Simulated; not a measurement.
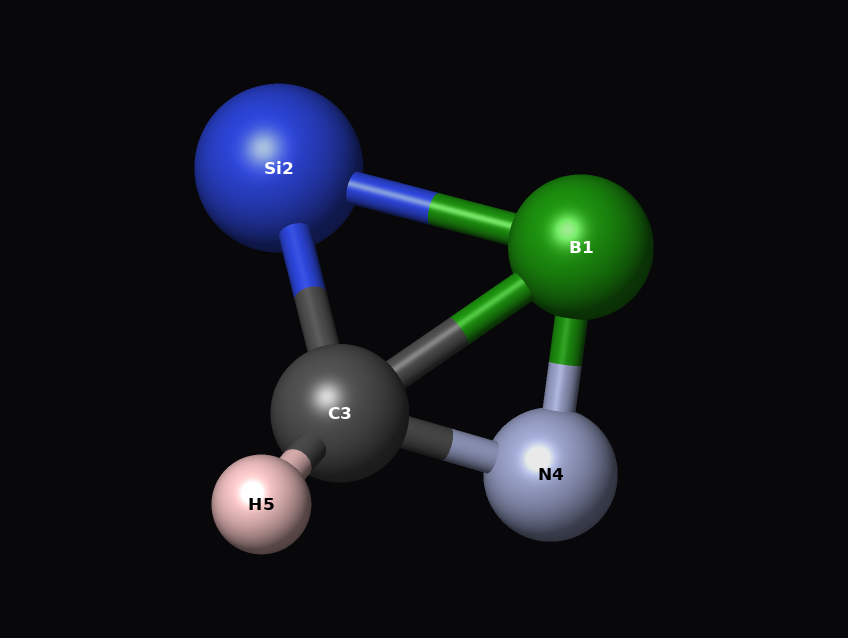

State: neutral, doublet. The computed structure is the end point of a PBE-D4/def2-SVP optimisation. No frequency run is at hand to confirm it as a minimum.

List the bonds and their lengths.

```json
{"bond": "B1–Si2", "length (Å)": "2.019"}
{"bond": "B1–C3", "length (Å)": "1.797"}
{"bond": "B1–N4", "length (Å)": "1.384"}
{"bond": "Si2–C3", "length (Å)": "1.872"}
{"bond": "C3–N4", "length (Å)": "1.399"}
{"bond": "C3–H5", "length (Å)": "1.109"}
```

The run behind this (5 atoms in its input) needed 21 s of wall time on 2 threads of Arm Neoverse V1. The host was shared, and the program was a development build.
